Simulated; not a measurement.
# Band-structure calculation of TiAl6Ni5

The run: band-structure calculation of TiAl6Ni5 (P4/mmm, 12 atoms in the cell). Method and program: DFT PBE, scalar-relativistic, plane waves, PAW, no spin polarisation.

The structure was made by a generator, so it may or may not be a known phase. Figures and captions count atoms from 1; the log counts them from 0 in places.

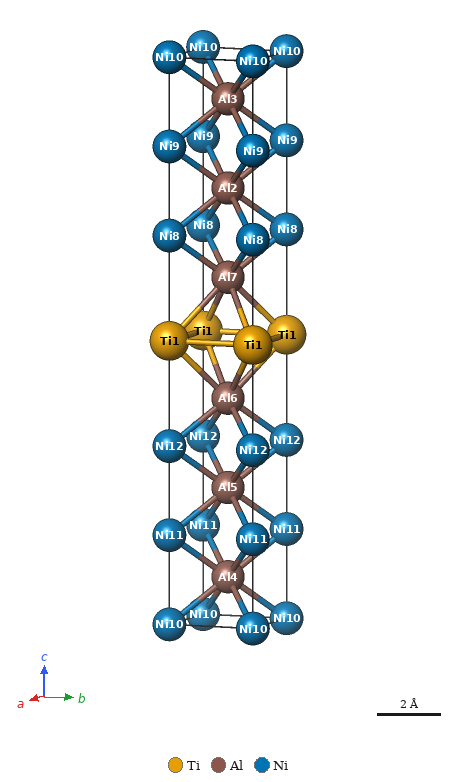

Figure 1. The input geometry (ball-and-stick view of the cell of the calculation, seen slightly off an axis; atoms are numbered from 1 in the order of the input). An atom can appear more than once, as a periodic image.

Input:
```yaml
crystal:
  lattice:
    - [2.8910914886, 0.0, 0.0]
    - [0.0, 2.8910914886, 0.0]
    - [0.0, 0.0, 18.3609128382]
  atoms:
    - { symbol: Ti, position: [0.0, 0.0, 0.5] }
    - { symbol: Al, position: [0.5, 0.5, 0.7640230164] }
    - { symbol: Al, position: [0.5, 0.5, 0.9213104019] }
    - { symbol: Al, position: [0.5, 0.5, 0.0786895981] }
    - { symbol: Al, position: [0.5, 0.5, 0.2359769836] }
    - { symbol: Al, position: [0.5, 0.5, 0.3933921234] }
    - { symbol: Al, position: [0.5, 0.5, 0.6066078766] }
    - { symbol: Ni, position: [0.0, 0.0, 0.6855821832] }
    - { symbol: Ni, position: [0.0, 0.0, 0.8426208054] }
    - { symbol: Ni, position: [0.0, 0.0, 0.0] }
    - { symbol: Ni, position: [0.0, 0.0, 0.1573791946] }
    - { symbol: Ni, position: [0.0, 0.0, 0.3144178168] }
basis:
  ecutwfc: 420
kpoints:
  mp_grid: { grid: [14, 14, 2] }
  band_path:
    path:
      - [[0.0, 0.0, 0.0], [0.0, 0.5, 0.0], [0.5, 0.5, 0.0], [0.0, 0.0, 0.0], [0.0, 0.0, 0.5], [0.0, 0.5, 0.5], [0.5, 0.5, 0.5], [0.0, 0.0, 0.5]]
      - [[0.0, 0.5, 0.0], [0.0, 0.5, 0.5]]
      - [[0.5, 0.5, 0.0], [0.5, 0.5, 0.5]]
    npoints: 10
hamiltonian:
  xc: pbe
scf:
  occupations: { method: gaussian, width: 0.1 }
  n_extra_bands: 30
output:
  forces: true
  stress: true
  eigenvalues: true
  populations: true
  dos: { projected: true, de: 0.02, nscf_kmesh: { grid: [17, 17, 3] } }
  bader: false
```

Hardware: 4 threads of Intel Xeon @ 2.70GHz, 189 GiB of memory available, shared host.

Run as:
```bash
dft run input.yaml --threads 4 --pin off --max-ram 8192MiB --backend cpu --events-out ev --progress --plain --runs-dir out
```

Log:
```
scf.n_extra_bands = 30 over 60 filled bands (N_el = 120.0): the run solves 90 bands
Engine: dft, x86_64-unknown-linux-gnu
Pseudopotentials: kind: paw
Pseudopotential: Ti, paw, valence charge 12, recommended cutoff 420 eV (normal), Ti.paw
Pseudopotential: Al, paw, valence charge 3, recommended cutoff 420 eV (normal), Al.paw
Pseudopotential: Ni, paw, valence charge 18, recommended cutoff 420 eV (normal), Ni.paw
Functional definition: PBE
  parameter kappa = 0.804
  parameter beta = 0.06672455060314922
  exchange = pbe_x(kappa = kappa, mu = beta*pi^2/3)
  correlation = pbe_c(beta = beta)
Crystal: 12 atoms, lattice volume = 153.468 Å³
Basis set: ecut = 420 eV, 2985 PW (Γ), exchange–correlation on 40×40×250 points (8 copies of the dense FFT grid, shifted against one another)
Bands: 90, of which v1, the nominal top of the filled ones, is band 60 counted from 1 (59 counted from 0)
Symmetry: 16 space group operations
Space group: P4/mmm (ITA 123), of the structure as read, at distance tolerance 5.4e-5 Å
k-points: 72 of 392
Non-local potential: Ti, projectors of the file, l = 0: 3, l = 1: 2, l = 2: 3, l = 3: 1
Non-local potential: Al, projectors of the file, l = 0: 2, l = 1: 2, l = 2: 1
Non-local potential: Ni, projectors of the file, l = 0: 3, l = 1: 2, l = 2: 3, l = 3: 1
PAW form: soft (Blöchl's): semilocal exchange-correlation on the pseudo side does not see the compensation charge
PAW one-centre angular grid: Ti, 590 points (default); XC on 64 Gauss nodes
PAW one-centre angular grid: Al, 110 points (default); XC on 64 Gauss nodes
PAW one-centre angular grid: Ni, 590 points (default); XC on 64 Gauss nodes
Initial density: superposition of atomic densities (neutral atoms: chi_scale 0, normalization atom), corrected by the library's trained network
Initial wavefunctions: pseudopotential atomic-orbital guess
Functional: x = pbe(κ = 0.804, μ = 0.2195149727645171), c = pbe(β = 0.06672455060314922)
SCF iter   1: F=—  HF=-34930.708406 eV  |F-HF|=—  |Δ(HF+E_count)|=         —  Δρ=1.02e-2  dr2=1.63e0  ethr=1.77e-3  ⟨swp⟩=4.9  Hψ=24973  notcnv=0  defer=796
preconditioner: auto → Kerker (q_TF=auto, 2.619 Å⁻¹)  [metal: Δε(μ)=0.013 eV  Ē_g=9.005 eV  σ=0.100 eV  W_gap=0.08  n_scr=50 (ndim 8)  ℏωp=25.4 eV  f_vac=0.000  D(μ)=6.58/eV (n_scr^D=60)]
SCF iter   2: F=—  HF=-34930.690048 eV  |F-HF|=—  |Δ(HF+E_count)|=   1.84e-2  Δρ=5.43e-3  dr2=5.89e-1  ethr=1.36e-3  ⟨swp⟩=1.0  Hψ=7488  notcnv=0  defer=848
SCF iter   3: F=—  HF=-34930.680710 eV  |F-HF|=—  |Δ(HF+E_count)|=   9.34e-3  Δρ=1.10e-3  dr2=7.55e-3  ethr=4.91e-4  ⟨swp⟩=1.1  Hψ=4872  notcnv=0  defer=881
SCF iter   4: F=—  HF=-34930.680493 eV  |F-HF|=—  |Δ(HF+E_count)|=   2.16e-4  Δρ=6.03e-4  dr2=8.35e-4  ethr=6.29e-6  ⟨swp⟩=1.1  Hψ=4966  notcnv=0  defer=881
SCF iter   5: F=—  HF=-34930.680413 eV  |F-HF|=—  |Δ(HF+E_count)|=   8.01e-5  Δρ=2.14e-4  dr2=2.49e-4  ethr=6.96e-7  ⟨swp⟩=2.0  Hψ=8120  notcnv=0  defer=881
SCF iter   6: F=—  HF=-34930.680400 eV  |F-HF|=—  |Δ(HF+E_count)|=   1.29e-5  Δρ=6.31e-5  dr2=3.79e-5  ethr=2.07e-7  ⟨swp⟩=1.1  Hψ=4877  notcnv=0  defer=881
SCF iter   7: F=—  HF=-34930.680593 eV  |F-HF|=—  |Δ(HF+E_count)|=   1.93e-4  Δρ=2.16e-5  dr2=1.02e-6  ethr=3.16e-8  ⟨swp⟩=1.8  Hψ=6884  notcnv=0  defer=903
SCF iter   8: F=—  HF=-34930.680593 eV  |F-HF|=—  |Δ(HF+E_count)|=   1.31e-8  Δρ=1.06e-5  dr2=5.92e-7  ethr=8.33e-11  ⟨swp⟩=13.0  Hψ=38824  notcnv=0
SCF iter   9: F=-34930.680593 eV  HF=-34930.680593 eV  |F-HF|=5.27e-8  |Δ(HF+E_count)|=   2.34e-8  Δρ=4.65e-6  dr2=4.84e-8  ethr=8.33e-11  ⟨swp⟩=3.0  Hψ=18967  notcnv=0
SCF 1 converged in 9 iterations: F = -34930.680593 eV  dr2 = 4.84e-8
  greatest PAW one-centre occupation: 1.001 electrons in one spin orbital (limit 2), on the Ni atom at site 9 (counted from 0), in its partial waves of l = 1
NSCF: frozen V_eff on 93 k-points
NSCF: frozen V_eff on 90 k-points
SCF converged after 9 iterations
Free energy (F): -34930.680593 eV
Harris-Foulkes:  -34930.680593 eV  (|F-HF|=5.27e-8)
Internal energy: -34930.649591 eV  (E = F + TS)
E sigma→0 (E₀):  -34930.665092 eV
Entropy (-TS):   -0.031002 eV (-2.584 meV/atom)
Fermi energy:    13.174782 eV
--- Per-component energies (eV) ---
  E_band       = -1893.569102
  E_kinetic    = 1849.258057
  E_local      = -27281.658234  (includes V_loc(G=0)·N_el)
  E_nonlocal   = 3257.781036
  E_hartree    = 11992.575610
  E_xc         = -768.159141
  E_vxc        = -853.463330  (∫ρ·V_xc dr)
  E_paw        = -12017.386422  (= ΣΔE_a)
  E_vpaw       = -2850.619830  (= ΣTr[D̂ρ^β])
  E_aug_tail   = 0.002587  (compensation charges beyond the density's cutoff)
  E_ewald      = -11963.063084
  E_smearing   = -0.031002  (= −TS)
  E_closure    = 0.000000  (closes the sum)
  Σ components = -34930.680593   (vs F -34930.680593, Δ=0.00e0)
--- Forces (eV/Å), atoms counted from 1 ---
  atom   1  Ti     0.00000000     0.00000000     0.00000000
  atom   2  Al     0.00000000     0.00000000    -0.00031092
  atom   3  Al    -0.00000000     0.00000000    -0.00089926
  atom   4  Al    -0.00000000     0.00000000     0.00089926
  atom   5  Al     0.00000000     0.00000000     0.00031092
  atom   6  Al     0.00000000     0.00000000    -0.00076713
  atom   7  Al     0.00000000     0.00000000     0.00076713
  atom   8  Ni     0.00000000     0.00000000    -0.00170183
  atom   9  Ni     0.00000000     0.00000000     0.00245474
  atom  10  Ni    -0.00000000     0.00000000     0.00000000
  atom  11  Ni     0.00000000     0.00000000    -0.00245474
  atom  12  Ni     0.00000000     0.00000000     0.00170183
  max |Σ_I F_I| component: 6.51e-19 eV/Å
--- Stress (GPa, compression-positive) ---
       -0.005021       0.000000       0.000000
        0.000000      -0.005021       0.000000
        0.000000       0.000000      -0.014331
  P = ⅓ Tr σ = -0.0081 GPa (-0.081 kbar)
--- Band table (eV; the first three rows and the last of 72) ---
  k-point 0: bands = ["-90.1050", "-90.1021", "-90.1020", "-90.0911", "-90.0911", "-50.5329", "-50.5296", "-50.5234", "-50.5183", "-50.5135", "-50.5052", "-50.5052", "-50.4996", "-50.4996", "-50.4995", "-50.4995", "-50.4824", "-50.4824", "-50.4824", "-50.4824", "-43.4370", "-19.8583", "-19.4468", "-19.4468", "2.2147", "2.6204", "3.1280", "4.0936", "4.7038", "6.2095", "6.8296", "8.6602", "9.0030", "9.8743", "9.9564", "10.0326", "10.1255", "10.2432", "10.3661", "10.4450", "10.5426", "11.0122", "11.0122", "11.1351", "11.1351", "11.3047", "11.3047", "11.4890", "11.4890", "11.6215", "11.6215", "11.6837", "11.7078", "11.7324", "11.7572", "11.7651", "12.4701", "12.6793", "12.7062", "13.7155", "14.4854", "14.9371", "14.9371", "15.7812", "16.2737", "17.7235", "18.7558", "18.7558", "19.2895", "19.2895", "19.8008", "19.8008", "21.0049", "21.0049", "21.0122", "21.0234", "21.2484", "21.2923", "21.3358", "21.3756", "21.6315", "21.6315", "21.7268", "22.7411", "23.6684", "23.6684", "23.6781", "23.8788", "23.8788", "25.0310"]
  k-point 1: bands = ["-90.1050", "-90.1021", "-90.1020", "-90.0911", "-90.0911", "-50.5329", "-50.5296", "-50.5234", "-50.5183", "-50.5135", "-50.5052", "-50.5052", "-50.4996", "-50.4996", "-50.4995", "-50.4995", "-50.4824", "-50.4824", "-50.4824", "-50.4824", "-43.4370", "-19.8583", "-19.4468", "-19.4468", "2.2256", "2.5722", "3.2497", "3.8508", "5.1171", "5.6539", "7.5160", "7.9355", "9.4933", "9.7124", "9.9776", "10.0330", "10.1241", "10.2455", "10.3640", "10.4459", "10.5394", "11.0126", "11.0126", "11.1334", "11.1334", "11.3075", "11.3075", "11.4863", "11.4863", "11.6226", "11.6226", "11.6837", "11.7078", "11.7324", "11.7572", "11.7651", "12.4701", "12.5541", "13.0957", "13.3020", "14.5278", "14.9371", "14.9371", "16.0755", "16.2737", "17.4242", "18.7893", "18.7893", "19.1666", "19.1666", "20.0451", "20.0451", "20.6307", "20.6307", "21.0233", "21.2493", "21.2884", "21.3428", "21.3713", "21.5705", "21.7270", "22.0555", "22.1188", "22.1188", "22.8770", "22.8770", "24.0166", "24.7407", "24.9136", "24.9136"]
  k-point 2: bands = ["-90.1049", "-90.1020", "-90.1019", "-90.0910", "-90.0910", "-50.5328", "-50.5295", "-50.5233", "-50.5182", "-50.5134", "-50.5063", "-50.5051", "-50.5007", "-50.5006", "-50.4995", "-50.4995", "-50.4834", "-50.4834", "-50.4823", "-50.4823", "-43.4348", "-19.8559", "-19.4664", "-19.4451", "2.3079", "2.7123", "3.2198", "4.1804", "4.7908", "6.2705", "6.9225", "8.7165", "9.0571", "9.9016", "9.9749", "10.0339", "10.1264", "10.2472", "10.3757", "10.4612", "10.5759", "10.9856", "11.0202", "11.1142", "11.1424", "11.2572", "11.3108", "11.4410", "11.4934", "11.5781", "11.6247", "11.6443", "11.6710", "11.6962", "11.7220", "11.7306", "12.5100", "12.6894", "12.6945", "13.7585", "14.3250", "14.9577", "15.0700", "15.8544", "16.1790", "17.7874", "17.8327", "18.3089", "18.7473", "18.8792", "19.4080", "19.6753", "19.9223", "20.1988", "20.7855", "21.0492", "21.1149", "21.7466", "21.7782", "21.9481", "22.0304", "22.1083", "22.3755", "23.1092", "23.1676", "23.8144", "23.9149", "23.9751", "23.9906", "25.4333"]
  k-point 71: bands = ["-90.1023", "-90.0995", "-90.0994", "-90.0885", "-90.0885", "-50.5289", "-50.5258", "-50.5249", "-50.5249", "-50.5197", "-50.5193", "-50.5193", "-50.5192", "-50.5192", "-50.5148", "-50.5101", "-50.5020", "-50.5020", "-50.5020", "-50.5020", "-43.3497", "-19.7794", "-19.7794", "-19.7662", "7.9790", "8.1696", "8.4753", "8.7623", "9.0364", "9.1758", "9.1758", "9.3175", "9.3175", "9.5743", "9.5743", "9.8637", "9.8637", "9.9689", "10.2745", "10.3106", "10.4217", "10.4217", "10.4818", "10.4818", "10.9136", "11.4359", "11.6281", "11.6281", "11.9994", "11.9994", "12.0369", "12.2033", "12.2158", "12.2236", "12.2414", "12.2418", "13.2535", "13.2535", "13.2572", "13.2572", "13.4813", "14.6380", "14.7143", "14.7580", "14.7580", "14.8097", "15.0291", "15.2933", "15.3121", "15.5021", "15.5021", "15.6671", "15.7607", "16.0667", "16.2457", "17.1144", "17.1253", "17.5751", "17.7699", "18.3818", "18.3818", "18.5478", "18.5478", "19.4063", "19.8407", "21.2494", "21.2789", "21.2789", "21.5028", "21.5028"]
--- Löwdin populations: 12 sites ---
  site symbol       q [e]
     0     Ti     11.5053
     1     Al      3.2984
     2     Al      3.3000
     3     Al      3.3000
     4     Al      3.2984
     5     Al      3.3711
     6     Al      3.3711
     7     Ni     17.5052
     8     Ni     17.5174
     9     Ni     17.5197
    10     Ni     17.5174
    11     Ni     17.5052
  spilling = 0.008257 (of n_electrons = 120.000000)
```

File populations.tsv:
```
# site	symbol	l	j	q
# orbitals = lowdin
# n_electrons = 120.000000
# spilling = 0.008257
0	Ti	0_3S	-	1.869968
0	Ti	0_4S	-	0.584792
0	Ti	1_3P	-	5.983429
0	Ti	2_3D	-	3.067082
1	Al	0_3S	-	0.902330
1	Al	1_3P	-	2.396078
2	Al	0_3S	-	0.900805
2	Al	1_3P	-	2.399163
3	Al	0_3S	-	0.900805
3	Al	1_3P	-	2.399163
4	Al	0_3S	-	0.902330
4	Al	1_3P	-	2.396078
5	Al	0_3S	-	0.937523
5	Al	1_3P	-	2.433614
6	Al	0_3S	-	0.937523
6	Al	1_3P	-	2.433614
7	Ni	0_3S	-	1.981563
7	Ni	0_4S	-	0.511049
7	Ni	1_3P	-	5.992905
7	Ni	2_3D	-	9.019669
8	Ni	0_3S	-	1.981233
8	Ni	0_4S	-	0.522249
8	Ni	1_3P	-	5.992903
8	Ni	2_3D	-	9.021036
9	Ni	0_3S	-	1.981254
9	Ni	0_4S	-	0.523818
9	Ni	1_3P	-	5.992892
9	Ni	2_3D	-	9.021689
10	Ni	0_3S	-	1.981233
10	Ni	0_4S	-	0.522249
10	Ni	1_3P	-	5.992903
10	Ni	2_3D	-	9.021036
11	Ni	0_3S	-	1.981563
11	Ni	0_4S	-	0.511049
11	Ni	1_3P	-	5.992905
11	Ni	2_3D	-	9.019669
```

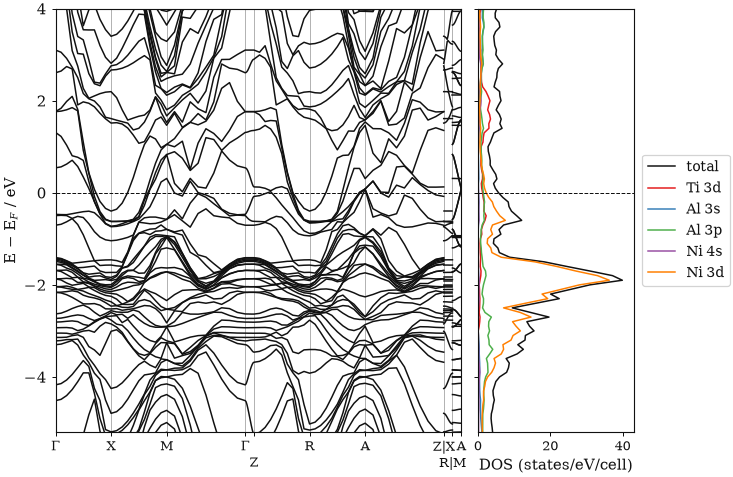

Figure 2. Band structure along Γ–X–M–Γ–Z–R–A–Z|X–R|M–A and density of states (projected on Löwdin-orthogonalised atomic shells), with energies from the Fermi level. Bands cross the Fermi level: a metal at this level of theory.

Key numbers:

- outcome: converged
- space group (tolerance 0.01 Å): P4/mmm (123)
- electrons treated: 120
- free energy: −34930.6806 eV
- Fermi energy: 13.175 eV
- gap on the k-point mesh: none (metallic)
- pressure: −0.01 GPa
- largest force (length of the vector): 0.002 eV/Å
- wall time: 44 s (CPU time 2.8 min)
- peak memory: 1.3 GiB

The run has no spin polarisation, so a magnetic state may lie lower.
